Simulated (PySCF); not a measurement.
# C₅H₇NS: a tour of settings

Which settings matter for C₅H₇NS (`[H]/N=C\[C@H]1CC=CS1`), and how do bad ones show?

The runs use PySCF 2.14.0, with density-fitted response routines of our own; the level of theory stands in each step. All values are computed, except where a source is named. Atoms are numbered from 0 throughout.

## (1) Starting geometry

14 atoms, charge 0, multiplicity 1; geometry from: GFN2-xTB.

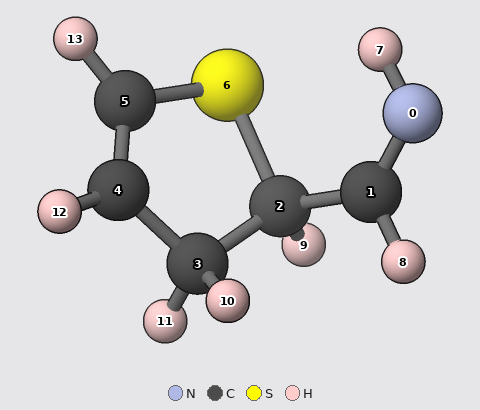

The starting geometry (nitrogen light blue, carbon dark grey, sulfur yellow, hydrogen pink), atoms numbered.

## (2) Shielding tensors: PBE0/pcSseg-1

Job settings and geometry (Å):

```
{"job": {"kind": "nmr", "xc": "PBE0", "basis": "pcSseg-1"}, "charge": 0, "multiplicity": 1}
N      2.437571     0.752238     0.217653
C      1.706222    -0.253574     0.311591
C      0.514944    -0.655594    -0.527178
C     -0.753649    -0.809210     0.330481
C     -1.622599     0.384501     0.075064
C     -1.280611     1.137618    -0.958190
S      0.152849     0.613777    -1.812350
H      2.189915     1.389744    -0.541860
H      1.935860    -0.960203     1.107084
H      0.764856    -1.582631    -1.049017
H     -0.489800    -0.880750     1.388916
H     -1.297303    -1.721226     0.062801
H     -2.480049     0.572356     0.697759
H     -1.778885     2.012481    -1.329898
```

Method: GIAO PBE0/pcSseg-1 NMR shielding, non-relativistic, gas phase.

The run is started by

```bash
$ OMP_NUM_THREADS=1 python probes_run.py task.json out
```

This one command runs all jobs of the session in turn.

Standard output:

```text
coarse grid: 12456 points
cycle   1  E = -647.0718859236  dE =  1.072e+00  |g| = 4.201e-01  |ddm| = 3.573e+00
cycle   2  E = -647.0211175919  dE =  5.077e-02  |g| = 6.493e-01  |ddm| = 1.040e+00
cycle   3  E = -647.1146576557  dE = -9.354e-02  |g| = 1.015e-01  |ddm| = 6.533e-01
cycle   4  E = -647.1167920082  dE = -2.134e-03  |g| = 3.920e-02  |ddm| = 1.118e-01
cycle   5  E = -647.1171255523  dE = -3.335e-04  |g| = 1.370e-02  |ddm| = 5.639e-02
cycle   6  E = -647.1171735863  dE = -4.803e-05  |g| = 4.482e-03  |ddm| = 2.036e-02
cycle   7  E = -647.1171781667  dE = -4.580e-06  |g| = 1.389e-03  |ddm| = 4.933e-03
final grid: 116384 points
cycle   8  E = -647.1603636114  dE = -2.611e-05  |g| = 9.391e-03  |ddm| = 2.891e-02
cycle   9  E = -647.1603472237  dE =  1.639e-05  |g| = 1.234e-02  |ddm| = 2.154e-02
cycle  10  E = -647.1603856925  dE = -3.847e-05  |g| = 7.316e-04  |ddm| = 1.344e-02
cycle  11  E = -647.1603858220  dE = -1.295e-07  |g| = 2.694e-04  |ddm| = 1.209e-03
cycle  12  E = -647.1603858363  dE = -1.435e-08  |g| = 1.223e-04  |ddm| = 3.141e-04
cycle  13  E = -647.1603858396  dE = -3.314e-09  |g| = 3.170e-05  |ddm| = 1.199e-04
cycle  14  E = -647.1603858399  dE = -2.535e-10  |g| = 8.186e-06  |ddm| = 4.354e-05
converged SCF energy = -647.1603858399

GIAO shielding tensors (ppm)
atom      isotropic    diamagn.    paramagn.     s11        s22        s33       span
  0 N      -85.490     322.678    -408.169   -417.877   -112.022    273.429    691.306
  1 C       16.246     251.479    -235.232   -100.827     36.968    112.598    213.425
  2 C      125.900     251.776    -125.876     88.777    130.237    158.685     69.908
  3 C      145.100     247.371    -102.271    117.467    153.752    164.080     46.613
  4 C       60.880     253.629    -192.749    -36.319     85.501    133.458    169.777
  5 C       52.528     258.562    -206.035    -45.251     74.144    128.691    173.942
  6 S      456.994    1056.854    -599.860    279.565    324.607    766.810    487.244
  7 H       19.640      33.728     -14.088      8.988     20.526     29.406     20.417
  8 H       24.132      29.105      -4.973     21.529     22.611     28.257      6.728
  9 H       27.481      31.121      -3.640     23.846     25.412     33.186      9.340
 10 H       28.831      30.620      -1.789     24.615     27.441     34.436      9.821
 11 H       28.521      29.563      -1.042     23.854     26.382     35.327     11.473
 12 H       26.264      30.409      -4.145     23.698     25.187     29.907      6.209
 13 H       25.868      30.542      -4.674     23.460     25.700     28.445      4.985
```

It took 18 s on 1 thread of Intel Xeon Platinum 8488C, shared host; peak memory 0.74 GiB.

The references, computed at this level on geometries of the same kind, shield at (ppm): 1H TMS 31.72, 13C TMS 186.9, 15N NH3 267.7, 33S CS2 504. Their shielding less the atom's gives the shift. The references are single molecules in the gas phase, so shifts against H2O, NH3, PH3, H3PO4 or CFCl3 are not on the usual liquid scales and can be off by tens of ppm.

```tsv
atoms	environment	σ (ppm)	δ (ppm)	δ scaled to CDCl3
C1	C=N carbon	16.2	170.7	164.7
C5	alkene CH	52.5	134.4	124.8
C4	alkene CH	60.9	126.0	121.1
C2	sp3 CH bonded to S	125.9	61.0	53.2
C3	allylic sp3 CH2	145.1	41.8	38.9
H7	hydrogen on an imine nitrogen	19.64	12.08	–
H8	hydrogen on a C=N carbon	24.13	7.58	7.26
H13	hydrogen on an alkene CH	25.87	5.85	5.62
H12	hydrogen on an alkene CH	26.26	5.45	5.25
H9	hydrogen on an sp3 CH bonded to S	27.48	4.24	4.10
H11	hydrogen on an allylic sp3 CH2	28.52	3.20	3.12
H10	hydrogen on an allylic sp3 CH2	28.83	2.89	2.83
N0	imine nitrogen	-85.5	353.2	–
S6	sulfide sulfur	457	47	–
```

The scaled column applies a straight-line fit of computed shieldings to shifts measured in CDCl3, with any fitted terms for Cl, Br or S neighbours (root-mean-square error 0.16 ppm for H, 1.9 ppm for C).

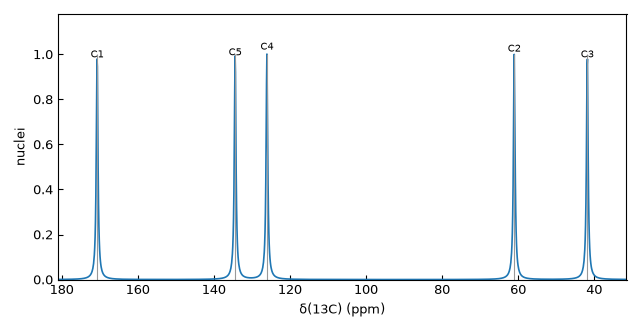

13C lines at the computed shifts, without couplings. Lines are broadened to a width of 0.52 ppm (Lorentzian).

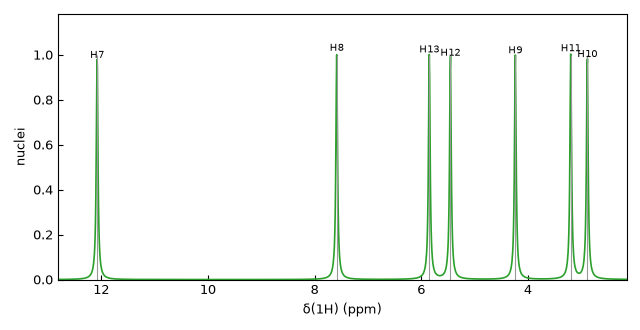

1H lines at the computed shifts, without couplings. Lines are broadened to a width of 0.04 ppm (Lorentzian).

The run also stored atomic charges by several schemes (e):

```tsv
atoms	Mulliken	IAO	Hirshfeld	ESP fit
N0	-0.32	-0.42	-0.23	-0.75
C1	0.10	0.03	0.04	0.48
C2	-0.40	-0.23	-0.02	-0.07
C3	-0.13	-0.27	-0.07	-0.07
C4	-0.13	-0.18	-0.06	-0.13
C5	-0.20	-0.27	-0.07	-0.26
S6	0.08	0.13	0.03	-0.13
```

ESP fit charges:

N0 -0.75; C1 0.48; C2 -0.07; C3 -0.07; C4 -0.13; C5 -0.26; S6 -0.13; H7 0.36; H8 -0.02; H9 0.08; H10 0.07; H11 0.08; H12 0.12; H13 0.23

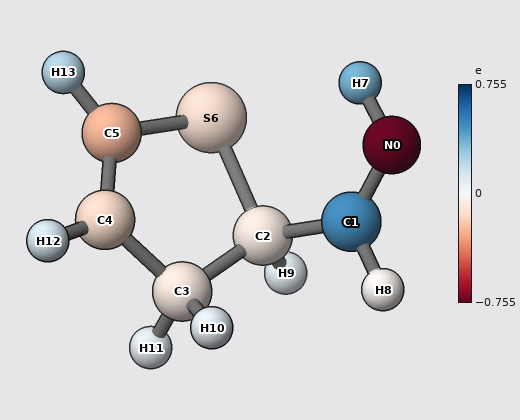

ESP fit charges, as colours on the atoms.

Mayer bond orders: N0–C1 2.11, C1–C2 0.89, C2–C3 0.98, C3–C4 1.03, C4–C5 1.83, C5–S6 1.02, S6–C2 1.01.

Ring of atoms C2, C3, C4, C5, S6: NICS(0) -5.8, NICS(1) -3.4, NICS(1)zz -1.8 ppm (means of both faces). The ring holds saturated atoms, so no π current runs round it: these values come from its σ bonds, any local π bonds and neighbouring rings, and say nothing of aromaticity.

## (3) Excited states and response: PBE0/def2-SVPD

The job, as its differences from that of step 2:

```diff
@@ -1,2 +1,2 @@
-{"job": {"kind": "nmr", "xc": "PBE0", "basis": "pcSseg-1"}, "charge": 0, "multiplicity": 1}
+{"job": {"kind": "uv", "xc": "PBE0", "basis": "def2-SVPD", "nstates": 6, "ntriplets": 2}, "charge": 0, "multiplicity": 1}
 N      2.437571     0.752238     0.217653
```

Method: TDDFT PBE0/def2-SVPD, vertical, gas phase, core orbitals frozen in the response.

Standard output:

```text
coarse grid: 12456 points
cycle   1  E = -646.8117853070  dE =  1.009e+00  |g| = 4.030e-01  |ddm| = 6.561e+00
cycle   2  E = -646.7589219239  dE =  5.286e-02  |g| = 6.405e-01  |ddm| = 3.405e+00
cycle   3  E = -646.8531155562  dE = -9.419e-02  |g| = 9.343e-02  |ddm| = 2.362e+00
cycle   4  E = -646.8549438302  dE = -1.828e-03  |g| = 3.832e-02  |ddm| = 2.103e-01
cycle   5  E = -646.8552718619  dE = -3.280e-04  |g| = 1.343e-02  |ddm| = 1.323e-01
cycle   6  E = -646.8553210283  dE = -4.917e-05  |g| = 4.299e-03  |ddm| = 3.877e-02
cycle   7  E = -646.8553256074  dE = -4.579e-06  |g| = 1.166e-03  |ddm| = 1.065e-02
final grid: 116384 points
cycle   8  E = -646.9248642327  dE = -2.699e-05  |g| = 9.132e-03  |ddm| = 1.330e-01
cycle   9  E = -646.9248457911  dE =  1.844e-05  |g| = 1.224e-02  |ddm| = 5.367e-02
cycle  10  E = -646.9248863261  dE = -4.054e-05  |g| = 8.243e-04  |ddm| = 3.224e-02
cycle  11  E = -646.9248865019  dE = -1.758e-07  |g| = 3.169e-04  |ddm| = 3.357e-03
cycle  12  E = -646.9248865246  dE = -2.262e-08  |g| = 1.155e-04  |ddm| = 8.396e-04
cycle  13  E = -646.9248865276  dE = -2.995e-09  |g| = 3.534e-05  |ddm| = 2.785e-04
cycle  14  E = -646.9248865279  dE = -3.270e-10  |g| = 1.088e-05  |ddm| = 9.477e-05
converged SCF energy = -646.9248865279

Static polarisability (au): isotropic 81.037, principal 67.228 84.235 91.648

Singlet excitations
state   eV       nm        f      main configurations
  1   4.8966    253.2   0.00263   H->L 0.97
  2   4.9427    250.8   0.00416   H->L+2 0.78, H->L+1 0.18
  3   5.2579    235.8   0.00476   H-1->L 0.91
  4   5.4298    228.3   0.09479   H->L+1 0.75, H->L+2 0.17
  5   5.8468    212.1   0.02072   H->L+3 0.94
  6   6.3407    195.5   0.00308   H->L+4 0.94

Triplet excitations (Tamm-Dancoff, eV): 3.6801 4.3820
```

Run time: 26 s. Hardware: 1 thread of Intel Xeon Platinum 8488C, shared host; peak memory 0.84 GiB.

The orbitals next to the gap, with their largest atomic shares:

```tsv
orbital	eV	atoms
HOMO−3	-9.26	N0 20 %, S6 19 %, C5 17 %
HOMO−2	-9.14	N0 26 %, C1 16 %, S6 15 %
HOMO−1	-7.49	N0 60 %, C1 14 %, C2 8 %
HOMO	-6.27	S6 45 %, C4 21 %, C5 16 %
LUMO	-0.23	N0 32 %, C1 31 %, C2 7 %
LUMO+1	-0.04	C5 29 %, C4 25 %, S6 13 %
LUMO+2	0.27	S6 59 %, C2 12 %, C5 10 %
```

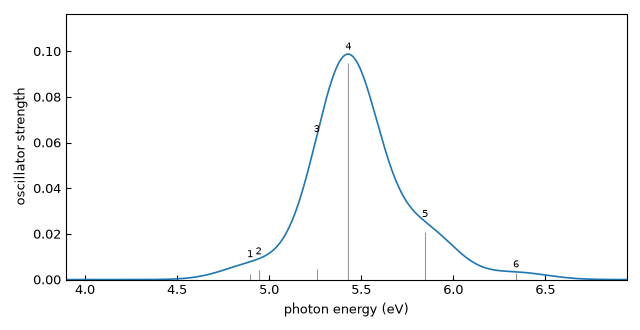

Absorption spectrum from the 6 singlet states computed; above the last one it falls off for lack of states. Lines are broadened to a width of 0.40 eV (Gaussian).

Further results of this job:

```tsv
property	computed
dipole moment (D)	2.89
polarisability (Å³)	12.01
HOMO–LUMO gap (eV)	6.05
−ε(HOMO) (eV)	6.27
```

## (4) TDDFT and polarisability: SCAN/Sadlej pVTZ

The job, as its differences from that of step 3:

```diff
@@ -1,2 +1,2 @@
-{"job": {"kind": "uv", "xc": "PBE0", "basis": "def2-SVPD", "nstates": 6, "ntriplets": 2}, "charge": 0, "multiplicity": 1}
+{"job": {"kind": "uv", "xc": "SCAN", "basis": "Sadlej pVTZ", "nstates": 1, "ntriplets": 0, "tda": true, "scf": {"max_cycle": 1}}, "charge": 0, "multiplicity": 2}
 N      2.437571     0.752238     0.217653
```

With the program's defaults for keys left out, this is: SCAN/Sadlej pVTZ.

Standard output:

```text
RuntimeError: Electron number 60 and spin 1 are not consistent
Note mol.spin = 2S = Nalpha - Nbeta, not 2S+1
```

It took 0.02 s on 1 thread of Intel Xeon Platinum 8488C, shared host.

**What went wrong.** Charge and multiplicity don't fit the number of electrons: an even count needs an odd multiplicity, and the reverse. The remedy is to mend the charge or the multiplicity.

## (5) J couplings: revPBE/def2-SVPD

The job, as its differences from that of step 4:

```diff
@@ -1,2 +1,2 @@
-{"job": {"kind": "uv", "xc": "SCAN", "basis": "Sadlej pVTZ", "nstates": 1, "ntriplets": 0, "tda": true, "scf": {"max_cycle": 1}}, "charge": 0, "multiplicity": 2}
+{"job": {"kind": "j", "xc": "revPBE", "basis": "def2-SVPD", "scf": {"conv": 0.01, "max_cycle": 73}}, "charge": 0, "multiplicity": 1}
 N      2.437571     0.752238     0.217653
```

Method: revPBE/def2-SVPD indirect spin-spin coupling, non-relativistic, gas phase.

Standard output:

```text
final grid: 116384 points
cycle   1  E = -647.1479369184  dE =  7.953e-01  |g| = 5.001e-01  |ddm| = 6.914e+00
cycle   2  E = -646.9718188603  dE =  1.761e-01  |g| = 9.695e-01  |ddm| = 6.702e+00
cycle   3  E = -647.2053470005  dE = -2.335e-01  |g| = 2.065e-01  |ddm| = 5.389e+00
cycle   4  E = -647.2154596552  dE = -1.011e-02  |g| = 6.345e-02  |ddm| = 4.427e-01
cycle   5  E = -647.2162928941  dE = -8.332e-04  |g| = 2.674e-02  |ddm| = 2.357e-01
converged SCF energy = -647.2162928941

Indirect spin-spin couplings (Hz)
  i      j    bonds     total        FC       PSO       DSO        SD
  0 N    1 C    1    -29.708   -34.934     6.684    -0.058    -1.400
  0 N    2 C    2      2.410     1.778     0.654     0.016    -0.038
  0 N    3 C    3     -2.012    -2.013    -0.045     0.022     0.024
  0 N    4 C    4     -0.170    -0.080    -0.076     0.014    -0.028
  0 N    6 S    3      0.250     0.090     0.155    -0.001     0.005
  0 N    7 H    1    -62.413   -61.689    -0.526    -0.314     0.117
  0 N    8 H    2    -11.725   -12.940     1.129     0.211    -0.125
  0 N    9 H    3     -2.748    -2.841    -0.018     0.157    -0.046
  0 N   11 H    4     -0.273    -0.316    -0.121     0.158     0.006
  1 C    2 C    1     72.571    73.669    -1.401     0.303         -
  1 C    3 C    2     -1.868    -1.735    -0.198     0.065         -
  1 C    4 C    3      0.876     0.929    -0.053     0.001         -
  1 C    5 C    3     -0.543    -0.513    -0.011    -0.019         -
  1 C    6 S    2      1.149     1.082     0.060     0.007         -
  1 C    7 H    2    -13.005   -10.043    -2.356    -0.605         -
  1 C    8 H    1    214.145   213.592    -0.512     1.065         -
  1 C    9 H    2     -7.406    -7.404    -0.105     0.103         -
  1 C   10 H    3      8.826     8.687    -0.245     0.384         -
  1 C   11 H    3      7.667     7.741     0.166    -0.240         -
  1 C   12 H    4     -0.495    -0.439     0.158    -0.214         -
  1 C   13 H    4     -0.219    -0.087     0.166    -0.298         -
  2 C    3 C    1     70.356    70.582    -0.511     0.285         -
  2 C    4 C    2     -0.704    -0.451    -0.313     0.059         -
  2 C    5 C    2      4.178     4.186    -0.054     0.046         -
  2 C    6 S    1    -11.875   -12.426     0.497     0.053         -
  2 C    7 H    3     15.989    16.124    -0.270     0.135         -
  2 C    8 H    2     22.364    22.441    -0.056    -0.021         -
  2 C    9 H    1    176.209   174.769     0.230     1.210         -
  2 C   10 H    2     -4.769    -4.899     0.078     0.052         -
  2 C   11 H    2     -4.357    -4.326    -0.072     0.041         -
  2 C   12 H    3      8.838     8.965     0.256    -0.383         -
  2 C   13 H    3      6.546     6.737     0.260    -0.451         -
  3 C    4 C    1     87.109    87.966    -1.110     0.252         -
  3 C    5 C    2      0.422     0.560    -0.151     0.013         -
  3 C    6 S    2     -0.677    -0.217    -0.462     0.002         -
  3 C    7 H    4     -1.369    -1.303     0.115    -0.181         -
  3 C    8 H    3      2.198     2.135    -0.041     0.105         -
  3 C    9 H    2     -6.471    -6.484     0.024    -0.010         -
  3 C   10 H    1    162.885   161.273     0.621     0.991         -
  3 C   11 H    1    163.755   162.126     0.660     0.969         -
  3 C   12 H    2      6.385     6.549     0.073    -0.236         -
  3 C   13 H    3     11.297    11.470     0.313    -0.486         -
  4 C    5 C    1    180.139   187.393    -7.493     0.239         -
  4 C    6 S    2     -0.107    -0.407     0.306    -0.005         -
  4 C    7 H    5     -0.222    -0.138    -0.010    -0.074         -
  4 C    9 H    3      5.129     5.348     0.117    -0.336         -
  4 C   10 H    2    -10.670   -10.600    -0.035    -0.035         -
  4 C   11 H    2    -12.757   -12.796     0.067    -0.028         -
  4 C   12 H    1    204.354   203.198     0.213     0.942         -
  4 C   13 H    2      2.357     3.707    -0.869    -0.480         -
  5 C    6 S    1    -17.217   -15.421    -1.843     0.047         -
  5 C    8 H    4     -0.263    -0.148     0.180    -0.296         -
  5 C    9 H    3      2.920     3.197     0.105    -0.382         -
  5 C   10 H    3     10.978    11.145     0.202    -0.369         -
  5 C   11 H    3      8.582     8.764     0.078    -0.259         -
  5 C   12 H    2      5.094     6.468    -0.962    -0.413         -
  5 C   13 H    1    221.658   220.820    -0.175     1.013         -
  6 S    7 H    4     -0.821    -0.935    -0.032     0.146         -
  6 S    8 H    3      0.535     0.646     0.003    -0.115         -
  6 S    9 H    2      3.409     3.438    -0.021    -0.008         -
  6 S   10 H    3      0.148     0.290    -0.033    -0.109         -
  6 S   11 H    3      0.344     0.463    -0.058    -0.062         -
  6 S   12 H    3      2.208     2.117     0.231    -0.141         -
  6 S   13 H    2      8.498     8.845    -0.279    -0.067         -
  7 H    8 H    3     18.017    19.720     2.296    -3.998         -
  7 H    9 H    4     -2.083    -1.788     0.801    -1.096         -
  7 H   10 H    5     -0.170     0.076     0.685    -0.931         -
  7 H   12 H    6     -0.309    -0.015     0.561    -0.855         -
  7 H   13 H    6     -0.157     0.034     0.016    -0.207         -
  8 H    9 H    3      1.532     1.402     0.383    -0.254         -
  8 H   10 H    4      0.161    -0.418    -1.157     1.737         -
  8 H   11 H    4     -0.210    -0.104     0.517    -0.623         -
  8 H   12 H    5     -0.202     0.019     0.686    -0.907         -
  8 H   13 H    5      0.200     0.686     0.942    -1.428         -
  9 H   10 H    3      1.704     2.007     1.097    -1.401         -
  9 H   11 H    3      9.726     9.309    -0.352     0.769         -
  9 H   12 H    4     -0.756    -0.228     1.282    -1.810         -
  9 H   13 H    4     -0.783     0.061     1.194    -2.038         -
 10 H   11 H    2    -15.364   -15.146     1.695    -1.913         -
 10 H   12 H    3      2.892     2.883     0.389    -0.380         -
 10 H   13 H    4     -2.238    -1.693     1.258    -1.803         -
 11 H   12 H    3      2.197     2.342     0.737    -0.882         -
 11 H   13 H    4     -3.516    -2.977     1.176    -1.715         -
 12 H   13 H    3      5.244     5.572     0.531    -0.859         -
```

It took 22 s on 1 thread of Intel Xeon Platinum 8488C, shared host; peak memory 0.67 GiB.

It converged, yet the result is unsound: the SCF threshold of 0.01 Eh is far too loose. Its HOMO lies at -5.18 eV, against -6.30 eV in step 2 (PBE0/pcSseg-1), a different level, so the two don't compare directly.

(Continued in part 2 of 2.)
